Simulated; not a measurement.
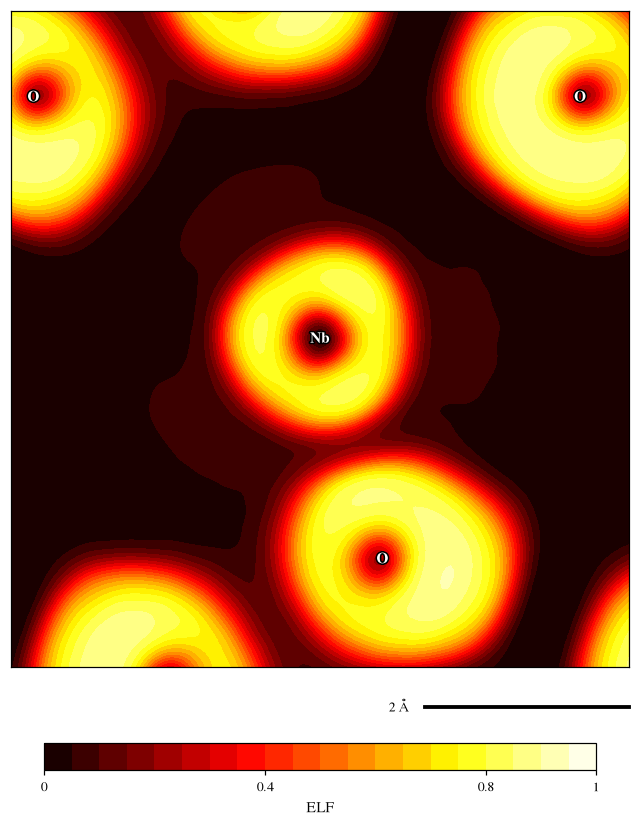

The picture shows: NbAsO$_{5}$. ELF on the (010) plane of the conventional cell.

Space group Pm (the run itself found P1); a cell that goes back to a database of computed crystals (as listed there, or changed since), not necessarily the ambient phase; started from the MgPPd5-123 prototype, which need not be the ambient phase; changed on purpose from its base cell (shaken).

Level of theory: DFT, PBEsol, plane waves, PAW.

In a PAW calculation such maps are meaningful between the atoms, not at the nuclei.

### Describe what can be read from this map.

Atoms in the plane: Nb and O. The ELF also peaks beside O, away from the bonds: lone-pair regions. The features right at Nb lie inside the PAW spheres, where the map follows smoothed inner orbitals and isn't to be read closely.

Time and hardware: the PBEsol relaxation behind this (7 atoms in its input) took 7.3 min of wall time on 4 threads of Arm Neoverse V1, with a peak memory of 0.54 GiB. The host was shared, so the time is rough. The program was a development build.
